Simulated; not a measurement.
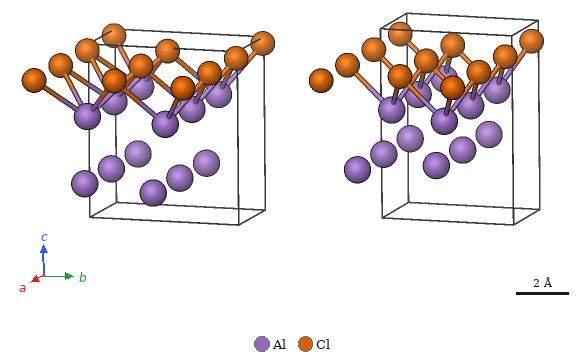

Two geometries of solid Al$_{2}$Cl (a generated structure, set up in P1) (coarse preliminary run), drawn at one scale. One is the start of a relaxation, the other its converged end. Style: ball-and-stick. Shown: the cell of the calculation, repeated 3 × 1 × 1 with one cell outlined, slightly off an axis.

Method: DFT PBE, scalar-relativistic, plane waves, PAW. Set-up: plane-wave cutoff 420 eV; k-point mesh 8 × 4 × 4; occupations gaussian; smearing width 0.2 eV; no spin polarisation; cell and atoms relaxed; force threshold 0.025 eV/Å; at most 60 steps.

> Which of the two is the end point?

The right one is the relaxed one. The energy falls by 2.052 eV per cell of the calculation in 13 accepted moves (14 points after the start). The largest force component goes from 0.59 to 0.0015 eV/Å. The pressure goes from 0.04 to 0.03 GPa. At 1 point the geometry stayed and the basis and grid were re-selected for the new cell (energy shift of 3.0 meV per cell of the calculation at most each time). The largest move relative to the cell is that of an Al atom, 1.15 Å roughly along [−3 0 1]. By element the largest moves are Al 1.15 Å, Cl 0.82 Å. The drawn cell changes as follows: a 3.104 → 3.155 Å (+1.7 %), b 6.140 → 5.438 Å (−11.4 %), c 6.954 → 7.579 Å (+9.0 %), α 89.2° → 89.3°, β 88.6° → 89.1°, γ 91.1° → 90.0°; the volume changes by −1.8 %. Some distances before and after: Al–Cl 2.818 → 4.149 Å, Al–Cl 2.878 → 4.010 Å, Al–Cl 2.966 → 2.490 Å, Al–Cl 2.811 → 2.476 Å. Among the angles between lasting bonds that change: Cl–Al–Cl 101.5° → 78.6°, Al–Cl–Al 99.0° → 78.6°, Al–Cl–Al 64.5° → 78.6°. The space group stays P1 (No. 1).

Time and hardware: the PBE cell relaxation behind this (6 atoms in its input) took 4.8 min on one thread of Intel Xeon at 2.7 GHz, with a peak memory of 0.47 GiB. The command was `dft run input.yaml --threads 1 --pin off --max-ram 2560MiB --backend cpu --events-out ev --progress --plain --runs-dir out`. The host was shared, so the time is rough. The program was a development build.
